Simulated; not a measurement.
## Electronic structure of GeH2Si in real space

Input

```
crystal:
  periodic: [false, false, false]
  atoms:
    - symbol: Ge
      position_ang: [1.094781, 0.359999, -0.512828]
    - symbol: Si
      position_ang: [-0.869162, 1.286415, 0.216553]
    - symbol: H
      position_ang: [0.052664, 0.081148, 0.908410]
    - symbol: H
      position_ang: [0.679076, 1.902618, 0.281755]
basis:
  gaussian:
    orbitals: def2-TZVPD
hamiltonian:
  xc: {name: PBE0}
output:
  forces: true
  orbitals: {seedname: orbitals}
```

Command:

```sh
dft run input.yaml --threads 1 --pin off --max-ram 2610MiB --events-out events.jsonl --progress --plain --runs-dir runs
```

Geometry: r2SCAN-D4/def2-SVP.

Method: isolated molecule in a Gaussian basis; Kohn-Sham density functional theory, functional PBE0.

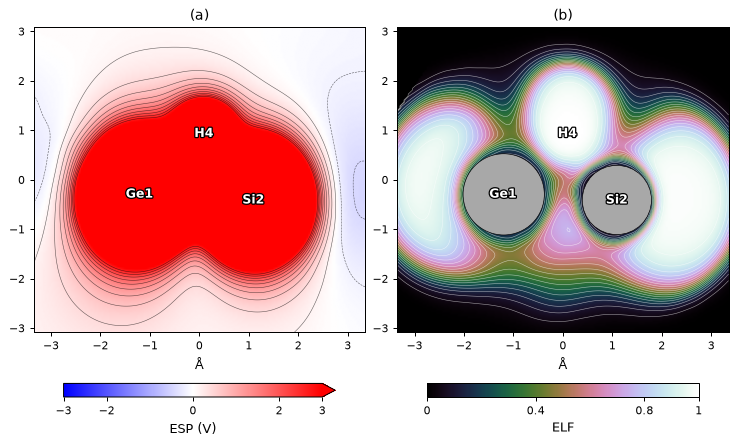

Figure 1. (a) electrostatic potential; (b) ELF on the plane of atoms Ge1, H4 and Si2. Grey discs cover the atomic cores in the ELF map.

Read the bonding off the picture.

The section cuts through Ge, Si and H sites. Si–Ge (2.29 Å): the ELF reaches about 0.60 near the midpoint. Si–H (1.67 Å): the ELF climbs to about 1 towards the hydrogen, as it does in any bond to H. Ge–H (1.78 Å): the ELF climbs to about 1 towards the hydrogen. The ELF also peaks beside Si2, away from the bonds: lone-pair regions. In this plane, outside the dense part of the molecule, the potential is most negative (−0.5 V) near H4.

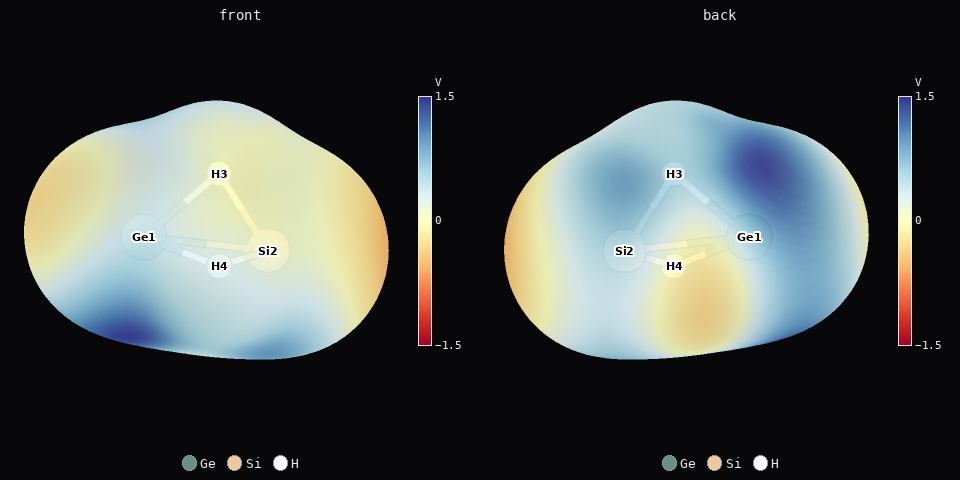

Figure 2. The molecular electrostatic potential painted on the density surface at 0.002 e/bohr³, seen from the front and from behind; the colour scale runs from red (negative) to blue (positive).

Which sites attract a positive test charge, and which a negative one?

A positive charge is drawn to the negative regions and a negative charge to the positive ones. The most negative region (about −0.5 V) lies over H4, the most positive (about +1.5 V) over Ge1.

What dipole moment does the calculation give?

Its dipole moment is 0.81 D.

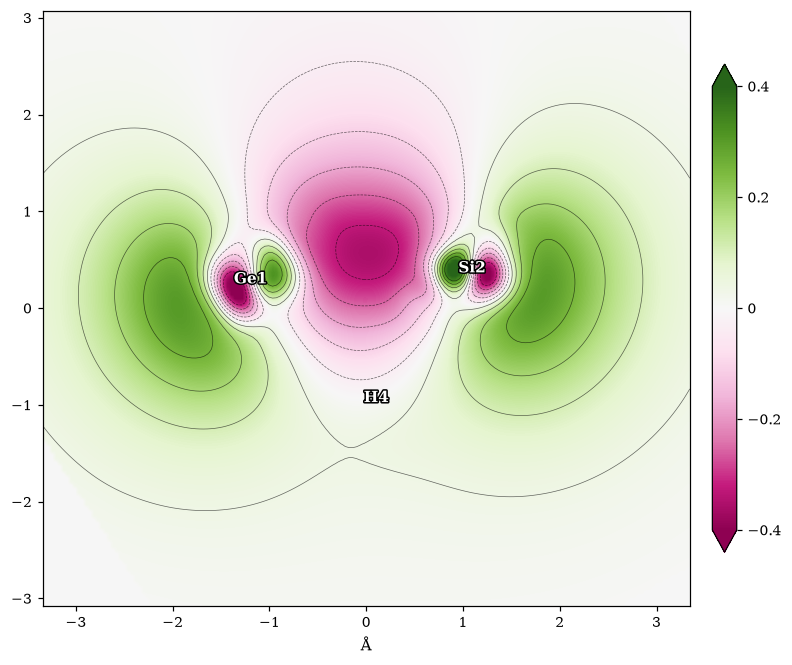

Figure 3. One frontier orbital on the plane of atoms Ge1, Si2 and H4 (values in Å⁻³ᐟ²; the overall sign is arbitrary).

Which orbital is it: HOMO or LUMO?

The HOMO, at −5.88 eV. It lies mainly on Ge1 (about 50 %) and Si2 (about 45 %).

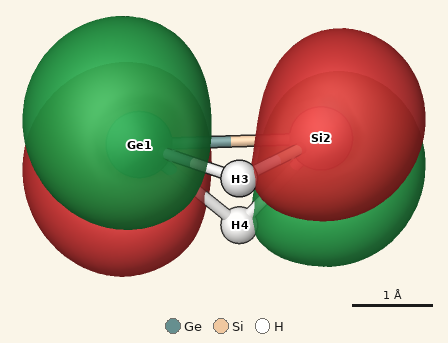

Figure 4. The LUMO at ±0.1 Å⁻³ᐟ² (green and red are the two phases), seen from one side.

Where does this orbital lie, and at what energy?

Its weight (Hirshfeld) is mainly on Ge1 (about 55 %) and Si2 (about 35 %); π-antibonding (π*) across Ge1–Si2. Its energy is −1.95 eV.

Cost: the run behind this (4 atoms in its input) took 6.9 s of wall time on one thread of AMD EPYC (Zen 3). The host was shared, so the time is rough. The program was a development build.
